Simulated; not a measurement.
# Run report: CH7BS, nudged elastic band

CH7BS, computed with RKS PBE-D4/6-31G*.

It belongs to a series of runs on one base structure; here: band between the two ends. Figures and captions count atoms from 1; the log counts them from 0 in places.

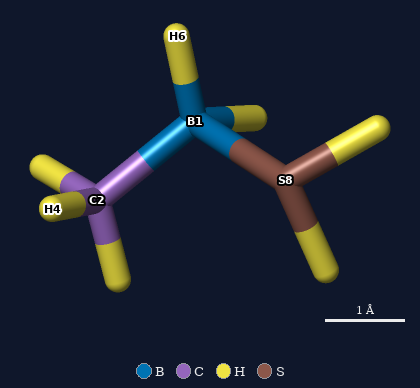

Figure 1. The input geometry (stick view, seen at a tilt; atoms are numbered from 1 in the order of the input).

Summary:

```json
{"quantity": "outcome", "value": "converged"}
{"quantity": "highest image above the start", "value": "0.736 eV"}
{"quantity": "highest image above the end", "value": "1.466 eV"}
{"quantity": "hardware", "value": "1 thread of Arm Neoverse V1, 24 GiB of memory available, shared host"}
{"quantity": "wall time", "value": "4.5 min"}
{"quantity": "peak memory", "value": "0.12 GiB"}
```

Whether the highest image is a saddle point, and of what order, was not checked.

Input file:
```yaml
crystal:
  periodic: [false, false, false]
  atoms:
    - { symbol: B, position_ang: [-0.074498, -0.23137, 0.391126] }
    - { symbol: C, position_ang: [0.154351, 0.345117, 1.874933] }
    - { symbol: H, position_ang: [-0.677648, 0.143528, 2.57484] }
    - { symbol: H, position_ang: [1.092243, 0.016745, 2.35916] }
    - { symbol: H, position_ang: [0.223067, 1.445989, 1.789026] }
    - { symbol: H, position_ang: [0.873368, -0.135362, -0.372191] }
    - { symbol: H, position_ang: [-1.157011, -0.030647, -0.125499] }
    - { symbol: S, position_ang: [-0.019688, -2.283979, 0.619111] }
    - { symbol: H, position_ang: [-0.521007, -2.742452, -0.559679] }
    - { symbol: H, position_ang: [-1.170876, -2.568468, 1.290675] }
basis:
  gaussian: { orbitals: "6-31G*" }
hamiltonian:
  xc: pbe
  dispersion: d4
neb:
  order_check: false
  images: 7
  f_tol: 0.03
  max_iterations: 60
  final_atoms:
    - { symbol: B, position_ang: [-0.0223494, -0.74318358, -0.72427054] }
    - { symbol: C, position_ang: [-0.00660813, 0.07732692, 2.6733343] }
    - { symbol: H, position_ang: [-0.98010958, 0.28920394, 3.14172722] }
    - { symbol: H, position_ang: [0.80304377, 0.30706233, 3.38299608] }
    - { symbol: H, position_ang: [0.1101031, 0.702225, 1.77402465] }
    - { symbol: H, position_ang: [1.03188909, -0.17084091, -0.78513345] }
    - { symbol: H, position_ang: [-1.07716826, -0.17120016, -0.71014661] }
    - { symbol: S, position_ang: [0.0738273, -2.52384785, -0.67997943] }
    - { symbol: H, position_ang: [-1.25406242, -2.82170287, -0.62259606] }
    - { symbol: H, position_ang: [0.04373553, -0.98594181, 2.39154584] }
  initial_path:
    images:
      - { positions_ang: [[-0.074498, -0.23137, 0.391126], [0.154351, 0.345117, 1.874933], [-0.677648, 0.143528, 2.57484], [1.092243, 0.016745, 2.35916], [0.223067, 1.445989, 1.789026], [0.873368, -0.135362, -0.372191], [-1.157011, -0.030647, -0.125499], [-0.019688, -2.283979, 0.619111], [-0.521007, -2.742452, -0.559679], [-1.170876, -2.568468, 1.290675]] }
      - { positions_ang: [[-0.07633454, -0.18155992, 0.28682594], [0.11662757, 0.26983591, 1.88634259], [-0.74755918, 0.02970007, 2.51806049], [1.02673012, -0.13824835, 2.33956792], [0.21382397, 1.3570867, 1.90246659], [0.88491453, -0.09941542, -0.44603484], [-1.15158279, -0.0527697, -0.23725803], [-0.06485433, -2.23206197, 0.65204455], [-0.57931008, -2.78563104, -0.47567328], [-0.90015427, -2.20783529, 1.41516007]] }
      - { positions_ang: [[-0.07817108, -0.13174983, 0.18252587], [0.07890413, 0.19455483, 1.89775217], [-0.81747037, -0.08412786, 2.46128098], [0.96121723, -0.29324169, 2.31997585], [0.20458094, 1.2681844, 2.01590718], [0.89646106, -0.06346884, -0.51987867], [-1.14615458, -0.0748924, -0.34901705], [-0.11002065, -2.18014494, 0.6849781], [-0.63761316, -2.82881008, -0.39166756], [-0.62943254, -1.84720259, 1.53964513]] }
      - { positions_ang: [[-0.08000761, -0.08193975, 0.07822581], [0.0411807, 0.11927374, 1.90916176], [-0.88738155, -0.19795578, 2.40450147], [0.89570435, -0.44823504, 2.30038377], [0.19533792, 1.17928209, 2.12934777], [0.9080076, -0.02752226, -0.59372251], [-1.14072638, -0.09701509, -0.46077608], [-0.15518698, -2.12822791, 0.71791165], [-0.69591624, -2.87198912, -0.30766183], [-0.3587108, -1.48656988, 1.6641302]] }
      - { positions_ang: [[-0.08184415, -0.03212967, -0.02607425], [0.00345727, 0.04399266, 1.92057134], [-0.95729274, -0.31178371, 2.34772196], [0.83019147, -0.60322839, 2.2807917], [0.18609489, 1.09037979, 2.24278836], [0.91955413, 0.00842432, -0.66756635], [-1.13529817, -0.11913779, -0.57253511], [-0.2003533, -2.07631088, 0.7508452], [-0.75421932, -2.91516816, -0.22365611], [-0.08798907, -1.12593717, 1.78861526]] }
      - { positions_ang: [[-0.06697046, -0.20989314, -0.20062332], [0.00094092, 0.05232622, 2.10876208], [-0.96299695, -0.1615368, 2.54622327], [0.82340454, -0.37565571, 2.55634279], [0.16709694, 0.99334109, 2.12559743], [0.94763787, -0.03639198, -0.69695812], [-1.12076569, -0.13215338, -0.60693798], [-0.13180815, -2.18819512, 0.39313904], [-0.8791801, -2.89180183, -0.3233911], [-0.05505792, -1.09093833, 1.93934791]] }
      - { positions_ang: [[-0.05209678, -0.38765662, -0.37517239], [-0.00157543, 0.06065979, 2.29695282], [-0.96870116, -0.01128989, 2.74472459], [0.81661762, -0.14808303, 2.83189389], [0.14809899, 0.89630239, 2.0084065], [0.97572161, -0.08120829, -0.7263499], [-1.10623321, -0.14516898, -0.64134086], [-0.063263, -2.30007937, 0.03543288], [-1.00414087, -2.86843551, -0.42312608], [-0.02212677, -1.05593949, 2.09008055]] }
      - { positions_ang: [[-0.03722309, -0.5654201, -0.54972147], [-0.00409178, 0.06899335, 2.48514356], [-0.97440537, 0.13895702, 2.9432259], [0.80983069, 0.07948965, 3.10744498], [0.12910105, 0.7992637, 1.89121558], [1.00380535, -0.1260246, -0.75574167], [-1.09170074, -0.15818457, -0.67574373], [0.00528215, -2.41196361, -0.32227327], [-1.12910165, -2.84506919, -0.52286107], [0.01080438, -1.02094065, 2.2408132]] }
      - { positions_ang: [[-0.0223494, -0.74318358, -0.72427054], [-0.00660813, 0.07732692, 2.6733343], [-0.98010958, 0.28920394, 3.14172722], [0.80304377, 0.30706233, 3.38299608], [0.1101031, 0.702225, 1.77402465], [1.03188909, -0.17084091, -0.78513345], [-1.07716826, -0.17120016, -0.71014661], [0.0738273, -2.52384785, -0.67997943], [-1.25406242, -2.82170287, -0.62259606], [0.04373553, -0.98594181, 2.39154584]] }
```

Run as:
```bash
dft run input.yaml --threads 1 --pin off --max-ram 2048MiB --backend cpu --events-out ev --progress --plain --runs-dir out
```

Log:
```
Engine: dft, aarch64-unknown-linux-gnu
Functional definition: PBE
  parameter kappa = 0.804
  parameter beta = 0.06672455060314922
  exchange = pbe_x(kappa = kappa, mu = beta*pi^2/3)
  correlation = pbe_c(beta = beta)
842 factors; their error is unknown
mean field evaluation 1: about -12646.7743 eV, gradient 5.1e1 eV
mean field evaluation 2: about -12603.0994 eV, gradient 1.1e2 eV
mean field evaluation 4: about -12653.8233 eV, gradient 8.1e0 eV
mean field evaluation 8: about -12653.9530 eV, gradient 2.4e-1 eV
mean field evaluation 16: about -12653.9531 eV, gradient 1.1e-5 eV
mean field -12653.95306217 eV, -465.0241978775 hartree, gradient 1.1e-5 eV, S^2 0.000000; 0 other end points of the search recorded, 0 dependent functions left out
the calculation of the forces begins
reference -12653.95308916 eV, -465.0241988691 hartree; 17, 17 occupied and 46, 46 virtual orbitals, 842 factors
842 factors; their error is unknown
mean field evaluation 32: about -12654.7232 eV, gradient 4.8e-5 eV
mean field -12654.72322374 eV, -465.0525007931 hartree, gradient 4.8e-5 eV, S^2 0.000000; 0 other end points of the search recorded, 0 dependent functions left out
[... from here on the field's lines of each further geometry are left out, up to the last ...]
NEB iter   1: max|band force component| = 1.505e1 eV/Å  barrier→ = 4.7117 eV  barrier← = 5.4417 eV  Δτ_max = 0.1921 Å  (229 SCF iters)
NEB iter   2: max|band force component| = 4.685e0 eV/Å  barrier→ = 2.9120 eV  barrier← = 3.6419 eV  Δτ_max = 0.2000 Å  (206 SCF iters)
NEB iter   3: max|band force component| = 1.989e0 eV/Å  barrier→ = 1.9130 eV  barrier← = 2.6429 eV  Δτ_max = 0.2000 Å  (198 SCF iters)
NEB iter   4: max|band force component| = 2.416e0 eV/Å  barrier→ = 1.3806 eV  barrier← = 2.1105 eV  Δτ_max = 0.1046 Å  (202 SCF iters)
NEB iter   5: max|band force component| = 1.573e0 eV/Å  barrier→ = 1.0495 eV  barrier← = 1.7795 eV  Δτ_max = 0.1056 Å  (182 SCF iters)
NEB iter   6: max|band force component| = 1.375e0 eV/Å  barrier→ = 0.9016 eV  barrier← = 1.6316 eV  Δτ_max = 0.1022 Å  (186 SCF iters)
NEB iter   7: max|band force component| = 1.309e0 eV/Å  barrier→ = 0.7318 eV  barrier← = 1.4618 eV  Δτ_max = 0.0697 Å  (187 SCF iters)
NEB iter   8: max|band force component| = 7.176e-1 eV/Å  barrier→ = 0.6330 eV  barrier← = 1.3629 eV  Δτ_max = 0.0995 Å  (193 SCF iters)
NEB iter   9: max|band force component| = 7.968e-1 eV/Å  barrier→ = 0.6812 eV  barrier← = 1.4111 eV  CI = image 4  Δτ_max = 0.1972 Å  (182 SCF iters)
NEB iter  10: max|band force component| = 1.041e0 eV/Å  barrier→ = 0.7930 eV  barrier← = 1.5229 eV  CI = image 4  Δτ_max = 0.0659 Å  (190 SCF iters)
NEB iter  11: max|band force component| = 1.984e-1 eV/Å  barrier→ = 0.7499 eV  barrier← = 1.4799 eV  CI = image 4  Δτ_max = 0.0934 Å  (190 SCF iters)
NEB iter  12: max|band force component| = 1.645e-1 eV/Å  barrier→ = 0.7450 eV  barrier← = 1.4750 eV  CI = image 4  Δτ_max = 0.1000 Å  (189 SCF iters)
NEB iter  13: max|band force component| = 8.072e-2 eV/Å  barrier→ = 0.7407 eV  barrier← = 1.4706 eV  CI = image 4  Δτ_max = 0.1999 Å  (185 SCF iters)
NEB iter  14: max|band force component| = 1.279e-1 eV/Å  barrier→ = 0.7383 eV  barrier← = 1.4683 eV  CI = image 4  Δτ_max = 0.1000 Å  (187 SCF iters)
NEB iter  15: max|band force component| = 9.925e-2 eV/Å  barrier→ = 0.7376 eV  barrier← = 1.4675 eV  CI = image 4  Δτ_max = 0.1001 Å  (187 SCF iters)
NEB iter  16: max|band force component| = 7.726e-2 eV/Å  barrier→ = 0.7368 eV  barrier← = 1.4668 eV  CI = image 4  Δτ_max = 0.1001 Å  (186 SCF iters)
NEB iter  17: max|band force component| = 7.929e-2 eV/Å  barrier→ = 0.7364 eV  barrier← = 1.4663 eV  CI = image 4  Δτ_max = 0.1001 Å  (187 SCF iters)
NEB iter  18: max|band force component| = 5.843e-2 eV/Å  barrier→ = 0.7361 eV  barrier← = 1.4661 eV  CI = image 4  Δτ_max = 0.0571 Å  (187 SCF iters)
NEB iter  19: max|band force component| = 7.350e-2 eV/Å  barrier→ = 0.7360 eV  barrier← = 1.4660 eV  CI = image 4  Δτ_max = 0.0286 Å  (191 SCF iters)
NEB iter  20: max|band force component| = 7.000e-2 eV/Å  barrier→ = 0.7360 eV  barrier← = 1.4660 eV  CI = image 4  Δτ_max = 0.0286 Å  (164 SCF iters)
the calculation of the forces begins
reference -12654.69940505 eV, -465.0516254724 hartree; 17, 17 occupied and 46, 46 virtual orbitals, 842 factors
842 factors; their error is unknown
mean field -12653.21758593 eV, -464.9971696240 hartree, gradient 2.6e-5 eV, S^2 0.000000; 1 other end points of the search recorded, 0 dependent functions left out
the calculation of the forces begins
reference -12653.21761238 eV, -464.9971705961 hartree; 17, 17 occupied and 46, 46 virtual orbitals, 842 factors
NEB iter  21: max|band force component| = 2.958e-2 eV/Å  barrier→ = 0.7360 eV  barrier← = 1.4660 eV  CI = image 4  Δτ_max = 0.0000 Å  (340 SCF iters)
```

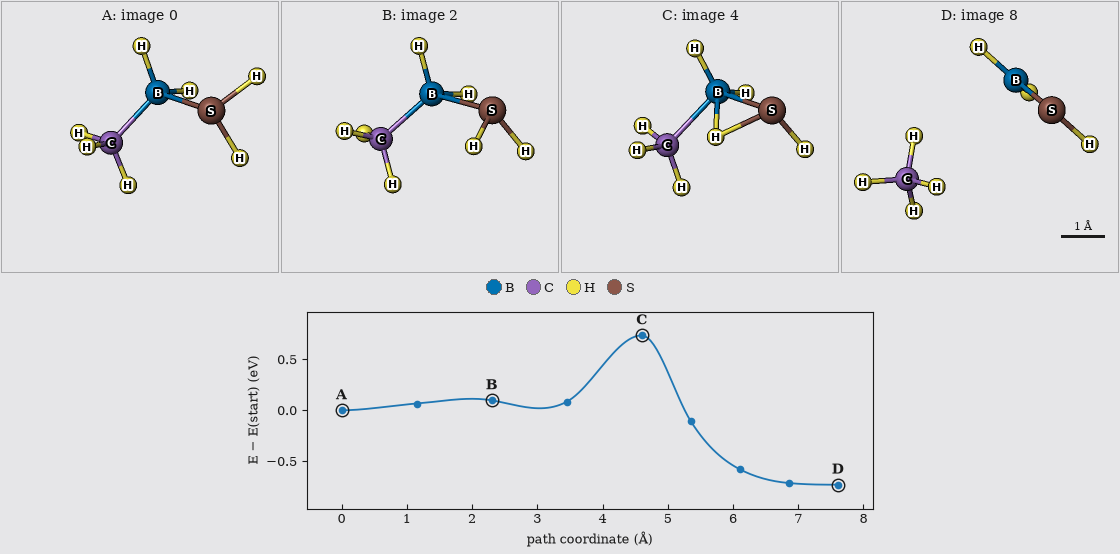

Figure 2. Images of the last band (counted from 0; ball-and-stick, seen at a tilt) above the energy along the path; the line is a cubic interpolation that uses the forces. The highest image is number 4, 0.736 eV above the start and 1.466 eV above the end (the climbing image); the end lies 0.730 eV below the start. A further maximum stands at image 2, 0.098 eV from the start, so the path isn't one elementary step. The path is 7.61 Å long. The band converged in 21 iterations.

```
Total energy: -12653.37673123 eV, -465.0030181060 hartree
Atom 0 at    -0.006217    -0.337191     0.215892 Å, force    -0.001808    -0.001345    -0.002986 eV/Å
Atom 1 at    -0.061536     0.021914     1.907934 Å, force    -0.000695     0.002417     0.002684 eV/Å
Atom 2 at    -0.985623    -0.244631     2.447622 Å, force    -0.000044    -0.000172    -0.000034 eV/Å
Atom 3 at     0.814523    -0.216944     2.535498 Å, force     0.000272    -0.000426     0.000029 eV/Å
Atom 4 at    -0.063590     1.117450     1.767603 Å, force     0.000039    -0.000599    -0.000008 eV/Å
Atom 5 at     1.054830     0.028719    -0.219639 Å, force     0.000249    -0.000755    -0.000193 eV/Å
Atom 6 at    -1.047060    -0.008192    -0.288107 Å, force     0.000278     0.000557    -0.000137 eV/Å
Atom 7 at     0.134420    -2.407336     0.041713 Å, force     0.000392     0.000713    -0.000126 eV/Å
Atom 8 at    -1.187175    -2.684301     0.212147 Å, force     0.000522     0.000955    -0.000008 eV/Å
Atom 9 at     0.069728    -1.310388     1.220840 Å, force     0.000794    -0.001345     0.000779 eV/Å
Dipole moment:    -0.202997    -0.004356     0.355207 e Å
this run last wrote the band of iteration 21 to [file]
```

The last band as extended XYZ (Å, eV, eV/Å):
```
10
Properties=species:S:1:pos:R:3:forces:R:3 image=0 energy=-12654.11272
B    -0.0745   -0.2314    0.3911    0.0065   0.0063   0.0045
C     0.1544    0.3451    1.8749    0.0038   0.0160  -0.0064
H    -0.6776    0.1435    2.5748   -0.0162  -0.0073   0.0161
H     1.0922    0.0167    2.3592    0.0126  -0.0104   0.0017
H     0.2231    1.4460    1.7890   -0.0050   0.0076  -0.0024
H     0.8734   -0.1354   -0.3722    0.0086   0.0013  -0.0140
H    -1.1570   -0.0306   -0.1255   -0.0021  -0.0025  -0.0036
S    -0.0197   -2.2840    0.6191    0.0064  -0.0006   0.0057
H    -0.5210   -2.7425   -0.5597   -0.0020  -0.0011  -0.0126
H    -1.1709   -2.5685    1.2907   -0.0126  -0.0092   0.0110
10
Properties=species:S:1:pos:R:3:forces:R:3 image=1 energy=-12654.04585
B     0.0421   -0.1880    0.3110   -0.0056   0.0102  -0.0104
C     0.0623    0.2910    1.8429    0.0074  -0.0054   0.0020
H    -0.8358   -0.0023    2.4196   -0.0010   0.0010   0.0008
H     0.9548   -0.0213    2.4161    0.0005  -0.0145  -0.0017
H     0.0750    1.3981    1.8351    0.0117  -0.0039   0.0039
H     1.0735   -0.0528   -0.3199   -0.0096   0.0072  -0.0103
H    -0.9713    0.0376   -0.3219   -0.0131  -0.0031   0.0065
S     0.0104   -2.3142    0.3599    0.0130  -0.0024   0.0162
H    -1.1519   -2.6122   -0.2801    0.0213  -0.0117  -0.0241
H    -0.5368   -2.5767    1.5788   -0.0247   0.0225   0.0172
10
Properties=species:S:1:pos:R:3:forces:R:3 image=2 energy=-12654.01454
B     0.1226   -0.2162    0.3633   -0.0065  -0.0078  -0.0545
C    -0.0239    0.3623    1.8512   -0.0192  -0.0299  -0.0148
H    -0.8509   -0.0504    2.4573   -0.0267  -0.0282  -0.0354
H     0.9047    0.3009    2.4471   -0.0492  -0.0907   0.0081
H    -0.2481    1.4425    1.7384    0.0356  -0.0315   0.0165
H     1.2193   -0.1468   -0.1569    0.0173   0.0043   0.0013
H    -0.7883    0.0263   -0.4161    0.0229   0.0373  -0.0372
S    -0.1423   -2.2944    0.1232   -0.0138   0.0157   0.0087
H    -1.4920   -2.4444    0.1631   -0.0366   0.0032   0.0952
H     0.0210   -3.0207    1.2709    0.0763   0.1275   0.0121
10
Properties=species:S:1:pos:R:3:forces:R:3 image=3 energy=-12654.02822
B    -0.0135   -0.1646    0.2366   -0.0131   0.0728   0.0128
C    -0.0995    0.1755    1.8069   -0.0235   0.0595  -0.0425
H    -1.0332   -0.1417    2.3103   -0.0155   0.0179  -0.0474
H     0.7511   -0.2166    2.4035   -0.0224   0.0092  -0.0548
H    -0.0507    1.2753    1.9035   -0.0205   0.0628   0.0682
H     1.0707    0.0246   -0.2874   -0.0051   0.0285  -0.0292
H    -0.9672    0.1251   -0.4581    0.0203   0.0482  -0.0599
S     0.0054   -2.2428    0.1164   -0.0341   0.0832   0.0175
H    -1.2823   -2.6051    0.3802   -0.0097   0.0183   0.0582
H     0.3414   -2.2706    1.4297    0.1236  -0.4004   0.0771
10
Properties=species:S:1:pos:R:3:forces:R:3 image=4 energy=-12653.37671
B    -0.0062   -0.3372    0.2159   -0.0018  -0.0013  -0.0030
C    -0.0615    0.0219    1.9079   -0.0007   0.0024   0.0027
H    -0.9856   -0.2446    2.4476    0.0000  -0.0002   0.0000
H     0.8145   -0.2169    2.5355    0.0003  -0.0004   0.0000
H    -0.0636    1.1175    1.7676    0.0000  -0.0006   0.0000
H     1.0548    0.0287   -0.2196    0.0002  -0.0008  -0.0002
H    -1.0471   -0.0082   -0.2881    0.0003   0.0006  -0.0001
S     0.1344   -2.4073    0.0417    0.0004   0.0007  -0.0001
H    -1.1872   -2.6843    0.2121    0.0005   0.0010   0.0000
H     0.0697   -1.3104    1.2208    0.0008  -0.0013   0.0008
10
Properties=species:S:1:pos:R:3:forces:R:3 image=5 energy=-12654.21870
B     0.0178   -0.5695   -0.0940    0.0230  -0.3609  -0.4736
C    -0.0594   -0.0225    2.1120    0.0136  -0.0547   0.3026
H    -1.0168   -0.2101    2.6124   -0.0308   0.0663   0.2595
H     0.8132   -0.1732    2.7580    0.0160   0.0957   0.3201
H    -0.0448    0.9914    1.6913    0.0258  -0.1792  -0.1400
H     1.0651   -0.0051   -0.2636   -0.0072  -0.0594  -0.0955
H    -1.0332   -0.0201   -0.2866   -0.0021  -0.0438   0.0061
S     0.1211   -2.4248   -0.2015   -0.0202  -0.0423  -0.3550
H    -1.1814   -2.6916    0.0974    0.0164  -0.0301  -0.1315
H     0.0407   -0.9155    1.4162   -0.0346   0.6083   0.3072
10
Properties=species:S:1:pos:R:3:forces:R:3 image=6 energy=-12654.69140
B     0.0085   -0.6821   -0.3782   -0.0073  -0.0534  -0.1281
C    -0.0361    0.0275    2.3304    0.0120   0.0217   0.0993
H    -1.0080   -0.0967    2.8285    0.0019   0.0521   0.0947
H     0.7938   -0.0270    3.0479   -0.0106   0.0747   0.1266
H    -0.0089    0.9836    1.7888    0.0097   0.0030   0.0402
H     1.0568   -0.1050   -0.4813   -0.0026  -0.0418  -0.0984
H    -1.0414   -0.1018   -0.3502   -0.0074  -0.0421  -0.0303
S     0.0901   -2.4792   -0.4090   -0.0030  -0.0331  -0.0945
H    -1.2223   -2.7462   -0.1638   -0.0142  -0.0314  -0.1108
H     0.0898   -0.8141    1.6285    0.0215   0.0504   0.1013
10
Properties=species:S:1:pos:R:3:forces:R:3 image=7 energy=-12654.82661
B    -0.0070   -0.7504   -0.5901   -0.0010  -0.0039  -0.0167
C    -0.0130    0.0838    2.5335    0.0018  -0.0139   0.0177
H    -1.0137    0.0349    2.9881   -0.0022   0.0165   0.0127
H     0.7529    0.1578    3.3195    0.0012   0.0201   0.0237
H     0.0499    0.9615    1.8730    0.0011   0.0032   0.0063
H     1.0509   -0.1949   -0.7088   -0.0032  -0.0053  -0.0216
H    -1.0461   -0.1593   -0.4901   -0.0024  -0.0074  -0.0144
S     0.0544   -2.5357   -0.6020    0.0083  -0.0053  -0.0194
H    -1.2689   -2.8057   -0.4309   -0.0136  -0.0082  -0.0210
H     0.1627   -0.8329    1.9492    0.0101   0.0044   0.0327
10
Properties=species:S:1:pos:R:3:forces:R:3 image=8 energy=-12654.84268
B    -0.0223   -0.7432   -0.7243    0.0088   0.0074  -0.0052
C    -0.0066    0.0773    2.6733   -0.0032  -0.0079   0.0066
H    -0.9801    0.2892    3.1417    0.0146  -0.0045  -0.0081
H     0.8030    0.3071    3.3830   -0.0113  -0.0050  -0.0098
H     0.1101    0.7022    1.7740   -0.0016  -0.0033   0.0050
H     1.0319   -0.1708   -0.7851   -0.0074  -0.0028   0.0026
H    -1.0772   -0.1712   -0.7101    0.0011  -0.0009   0.0013
S     0.0738   -2.5238   -0.6800   -0.0059  -0.0048  -0.0006
H    -1.2541   -2.8217   -0.6226    0.0034   0.0006   0.0014
H     0.0437   -0.9859    2.3915    0.0015   0.0212   0.0069
```
